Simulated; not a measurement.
# MgZnO$_{4}$: single-point calculation

MgZnO$_{4}$ (F-43m, 12 atoms in the cell), computed with DFT PBE, scalar-relativistic, plane waves, PAW.

The structure was made by a generator, so it may or may not be a known phase. The run did not end well.

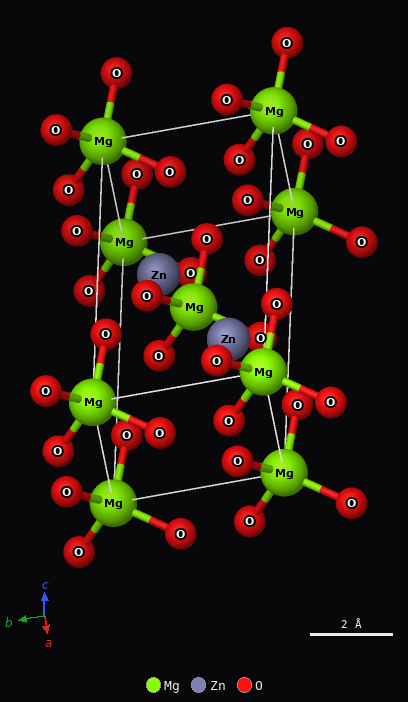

*The structure as given in the input (ball-and-stick view of the cell of the calculation, seen at an oblique angle). An atom can appear more than once, as a periodic image.*

### What the run reported

| quantity | value |
| --- | --- |
| outcome | stopped at the time limit |
| space group (tolerance 0.01 Å) | F-43m (216) |
| hardware | 1 thread of Intel Xeon (Sapphire Rapids), 32 GiB of memory available, shared host |
| wall time | 52 s |
| peak memory | 0.84 GiB |

The run was cut off by its time limit, so the output is incomplete.

### Input
```yaml
crystal:
  lattice:
    - [0.0, -3.7232799836, -3.7232799836]
    - [-3.7232799836, 0.0, -3.7232799836]
    - [3.7232799836, 3.7232799836, -7.4465599673]
  atoms:
    - { symbol: Mg, position: [0.5, 0.5, 0.5] }
    - { symbol: Mg, position: [1.0, 1.0, 1.0] }
    - { symbol: Zn, position: [0.25, 0.25, 0.25], spin: -0.12 }
    - { symbol: Zn, position: [0.75, 0.75, 0.75], spin: -0.12 }
    - { symbol: O, position: [0.925516801, 0.925516801, 0.223449597], spin: 1.14 }
    - { symbol: O, position: [0.425516801, 0.425516801, 0.723449597], spin: 1.14 }
    - { symbol: O, position: [0.723449597, 0.127584005, 0.425516801], spin: 1.14 }
    - { symbol: O, position: [0.223449597, 0.627584005, 0.925516801], spin: 1.14 }
    - { symbol: O, position: [0.127584005, 0.723449597, 0.425516801], spin: 1.14 }
    - { symbol: O, position: [0.627584005, 0.223449597, 0.925516801], spin: 1.14 }
    - { symbol: O, position: [0.723449597, 0.723449597, 0.425516801], spin: 1.14 }
    - { symbol: O, position: [0.223449597, 0.223449597, 0.925516801], spin: 1.14 }
basis:
  ecutwfc: 420
kpoints:
  mp_grid: { grid: [6, 6, 6] }
hamiltonian:
  xc: pbe
scf:
  occupations: { method: gaussian, width: 0.2 }
  lower_state_search: "off"
output:
  forces: true
  stress: true
  eigenvalues: true
  populations: true
magnetization:
  spin_polarized: true
```

Launched with:
```bash
dft run input.yaml --threads 1 --pin off --max-ram 2560MiB --backend cpu --events-out ev --progress --plain --runs-dir out
```

### Log
```
Engine: dft, x86_64-unknown-linux-gnu
Pseudopotentials: kind: paw
Pseudopotential: Mg, paw, valence charge 10, recommended cutoff 420 eV (normal), Mg.paw
Pseudopotential: Zn, paw, valence charge 12, recommended cutoff 420 eV (normal), Zn.paw
Pseudopotential: O, paw, valence charge 6, recommended cutoff 420 eV (normal), O.paw
Functional definition: PBE
  parameter kappa = 0.804
  parameter beta = 0.06672455060314922
  exchange = pbe_x(kappa = kappa, mu = beta*pi^2/3)
  correlation = pbe_c(beta = beta)
Crystal: 12 atoms, lattice volume = 206.461 Å³
Basis set: ecut = 420 eV, 4025 PW (Γ), exchange–correlation on 72×72×128 points (8 copies of the dense FFT grid, shifted against one another)
Bands: 63, of which v1, the nominal top of the filled ones, is band 46 counted from 1 (45 counted from 0)
Symmetry: 12 space group operations
Space group: F-43m (ITA 216), of the structure as read, at distance tolerance 5.9e-5 Å
Magnetic group: BNS 216.74 (UNI 1576), of the structure as read, at distance tolerance 5.9e-5 Å
k-points: 32 of 216 (time reversal used)
Non-local potential: Mg, projectors of the file, l = 0: 3, l = 1: 2, l = 2: 1
Non-local potential: Zn, projectors of the file, l = 0: 2, l = 1: 2, l = 2: 3, l = 3: 1
Non-local potential: O, projectors of the file, l = 0: 2, l = 1: 2, l = 2: 1
PAW form: soft (Blöchl's): semilocal exchange-correlation on the pseudo side does not see the compensation charge
PAW one-centre angular grid: Mg, 110 points (default); XC on 64 Gauss nodes
PAW one-centre angular grid: Zn, 590 points (default); XC on 64 Gauss nodes
PAW one-centre angular grid: O, 110 points (default); XC on 64 Gauss nodes
Initial density: superposition of atomic densities (chi_scale 0.1, normalization cell, long waves kept (reshape's long-wave potential 0.07 eV rms))
Starting moments: Σ|m| = 9.36 μB on 10 of 12 sites
Initial wavefunctions: pseudopotential atomic-orbital guess
Functional: x = pbe(κ = 0.804, μ = 0.2195149727645171), c = pbe(β = 0.06672455060314922)
SCF iter   1: F=—  HF=-15005.383828 eV  |F-HF|=—  |Δ(HF+E_count)|=         —  Δρ=5.50e-2 (↑4.55e-2 ↓5.50e-2)  dr2=1.83e1  dr2_m=7.72e-1  M=10.364 μB ∫|m|=10.400 μB  β_m=0.30  ethr=3.10e-3  ⟨swp⟩=6.5  Hψ=16453  notcnv=0  defer=47
preconditioner: auto → Kerker (q_TF=auto, 2.384 Å⁻¹)  [metal: Δε(μ)=0.015 eV  Ē_g=12.117 eV  σ=0.200 eV  W_gap=0.04  n_scr=36 (ndim 8)  ℏωp=22.5 eV  f_vac=0.132  D(μ)=7.94/eV (n_scr^D=60)]
spin=Collinear: Kerker preconditioning applied to the charge; magnetization (m = ρ↑ − ρ↓) channel mixes plain (no charge-response kernel on spin).
SCF iter   2: F=—  HF=-15001.775420 eV  |F-HF|=—  |Δ(HF+E_count)|=    3.61e0  Δρ=2.78e-2 (↑2.78e-2 ↓2.76e-2)  dr2=5.54e0  dr2_m=2.98e-1  M=9.555 μB ∫|m|=9.769 μB  β_m=0.30  ethr=3.10e-3  ⟨swp⟩=2.1  Hψ=7178  notcnv=0  defer=508
SCF iter   3: F=—  HF=-15000.279183 eV  |F-HF|=—  |Δ(HF+E_count)|=    1.50e0  Δρ=1.64e-2 (↑1.64e-2 ↓9.53e-3)  dr2=1.41e0  dr2_m=1.09e-1  M=8.834 μB ∫|m|=9.491 μB  β_m=1.00  ethr=3.10e-3  ⟨swp⟩=2.0  Hψ=6080  notcnv=0  defer=508
SCF iter   4: F=—  HF=-14999.779107 eV  |F-HF|=—  |Δ(HF+E_count)|=   5.00e-1  Δρ=8.77e-3 (↑5.06e-3 ↓8.77e-3)  dr2=2.07e-1  dr2_m=2.40e-2  M=9.194 μB ∫|m|=9.882 μB  β_m=0.30  ethr=1.53e-3  ⟨swp⟩=2.4  Hψ=8063  notcnv=0  defer=366
SCF iter   5: F=—  HF=-14999.715670 eV  |F-HF|=—  |Δ(HF+E_count)|=   6.34e-2  Δρ=4.68e-3 (↑4.25e-3 ↓4.68e-3)  dr2=9.15e-2  dr2_m=7.38e-3  M=8.997 μB ∫|m|=9.806 μB  β_m=1.00  ethr=2.25e-4  ⟨swp⟩=2.6  Hψ=6912  notcnv=0  defer=324
SCF iter   6: F=—  HF=-14999.727502 eV  |F-HF|=—  |Δ(HF+E_count)|=   1.18e-2  Δρ=2.46e-3 (↑1.28e-3 ↓2.46e-3)  dr2=2.92e-2  dr2_m=2.37e-3  M=9.114 μB ∫|m|=9.922 μB  β_m=0.30  ethr=9.94e-5  ⟨swp⟩=2.1  Hψ=5133  notcnv=0  defer=324
SCF iter   7: F=—  HF=-14999.729884 eV  |F-HF|=—  |Δ(HF+E_count)|=   2.38e-3  Δρ=1.48e-3 (↑1.29e-3 ↓1.48e-3)  dr2=6.58e-3  dr2_m=1.60e-3  M=9.106 μB ∫|m|=9.925 μB  β_m=1.00  ethr=3.18e-5  ⟨swp⟩=2.0  Hψ=4966  notcnv=0  defer=324
SCF iter   8: F=—  HF=-14999.736528 eV  |F-HF|=—  |Δ(HF+E_count)|=   6.64e-3  Δρ=7.08e-4 (↑7.08e-4 ↓6.92e-4)  dr2=4.24e-3  dr2_m=1.66e-4  M=9.120 μB ∫|m|=9.944 μB  β_m=1.00  ethr=7.16e-6  ⟨swp⟩=2.3  Hψ=5484  notcnv=0  defer=324
SCF iter   9: F=—  HF=-14999.749649 eV  |F-HF|=—  |Δ(HF+E_count)|=   1.31e-2  Δρ=9.11e-4 (↑8.46e-4 ↓9.11e-4)  dr2=4.35e-3  dr2_m=8.18e-5  M=9.118 μB ∫|m|=9.946 μB  β_m=0.30  ethr=4.61e-6  ⟨swp⟩=2.0  Hψ=6598  notcnv=0  defer=324
Mixer restart at iter 9: flushing history
spin-set hold released at iteration 9 (site moments contracting): the magnetisation degrees of freedom join the quasi-Newton model from the next iteration; the mixer history was flushed
SCF iter  10: F=—  HF=-14999.751276 eV  |F-HF|=—  |Δ(HF+E_count)|=   1.63e-3  Δρ=5.90e-4 (↑5.90e-4 ↓5.71e-4)  dr2=2.13e-3  dr2_m=3.66e-5  M=9.123 μB ∫|m|=9.950 μB  β_m=0.57  ethr=4.61e-6  ⟨swp⟩=1.0  Hψ=4429  notcnv=0  defer=326
SCF iter  11: F=—  HF=-14999.753853 eV  |F-HF|=—  |Δ(HF+E_count)|=   2.58e-3  Δρ=1.12e-3 (↑3.63e-4 ↓1.12e-3)  dr2=5.23e-3  dr2_m=3.60e-4  M=9.128 μB ∫|m|=9.956 μB  β_m=0.48  ethr=2.31e-6  ⟨swp⟩=2.0  Hψ=5615  notcnv=0  defer=326
SCF iter  12: F=—  HF=-14999.753999 eV  |F-HF|=—  |Δ(HF+E_count)|=   1.46e-4  Δρ=1.49e-4 (↑1.32e-4 ↓1.49e-4)  dr2=2.73e-4  dr2_m=1.24e-5  M=9.130 μB ∫|m|=9.958 μB  β_m=0.74  ethr=2.31e-6  ⟨swp⟩=2.5  Hψ=5493  notcnv=0  defer=331
```

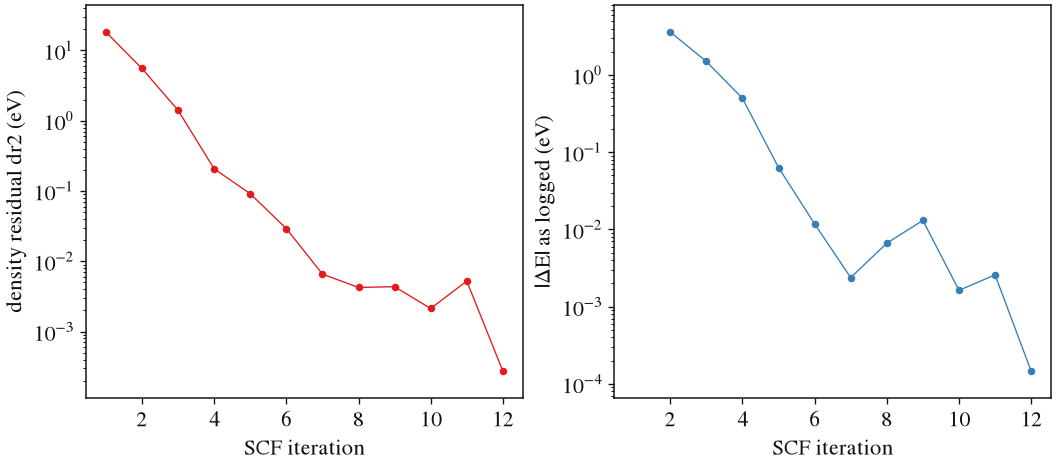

*Convergence of the self-consistent field: density residual dr2 and size of the energy change against the SCF iteration.*

The run ended after 12 iterations.

```
Error: SIGTERM received: cancelled by the caller after 12 completed SCF iterations
```
